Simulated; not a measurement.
# Transmission over the surface Brillouin zone: Ir(110) / three layers of Rh(110) / Ir(110)

Electrons pass Ir(110) / three layers of Rh(110) / Ir(110) along the stacking direction (PBE). Each point is one wave vector in the plane, which is kept on the way through; one spin is counted, at 0.01 eV from the Fermi level. The mesh has 26 × 20 points. All parts share one lattice in the plane, so those that would have another are stretched or squeezed there. The atoms stand where they were built, without relaxation. Spin–orbit coupling is left out.

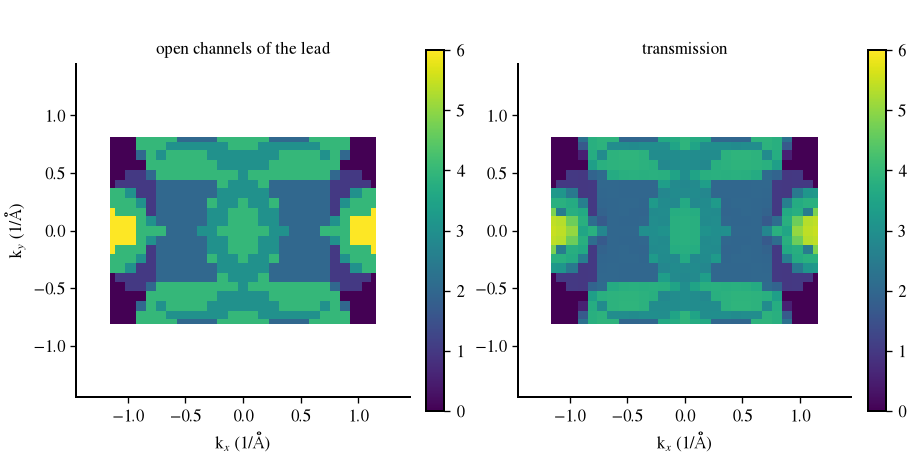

Averaged over the zone the lead offers 2.76 channels a cell and 2.5 pass, 92 %. Over 9 % of the zone the lead has no channel at this energy, so nothing can pass there.

Unless a measurement is named, the values are calculated.

The run (SCF and transmission, PBE, Ir13Rh3, 16 atoms, k-mesh 14×10×2, cutoff 420 eV) took 12 min on 4 threads of Intel Xeon Platinum 8375C at 2.90GHz (Ice Lake), shared host.
